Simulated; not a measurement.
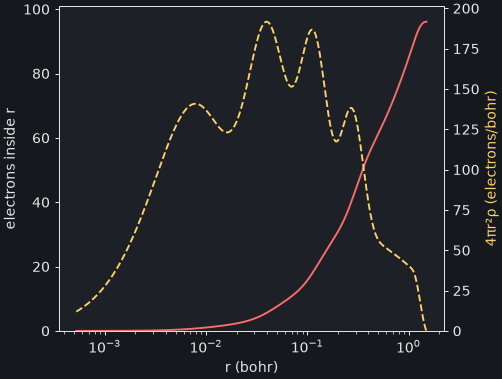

System: the neutral curium atom, configuration [Rn] 5f7 6d1 7s2 (high spin). It sits in a hard spherical wall of radius 1.5 bohr. Method: scalar-relativistic Kohn-Sham, PBE, spin-polarised, spherical densities, finite nucleus; computed with the in-house radial solver.

The plot shows the number of electrons inside radius r (solid) and the radial density 4πr²ρ (dashed).

**What does the plot show?**

The count levels off at 96 electrons. Half of them lie within 0.332 bohr, 90 % within 1.04 bohr and 99 % within 1.33 bohr. The radial density has minima at 0.0161, 0.0701 and 0.193 bohr, where the count stands at 1.8, 10.8 and 30.0; these part the shells that the density resolves.

Time and hardware: the run behind this took 0.39 s on one thread (processor not recorded).
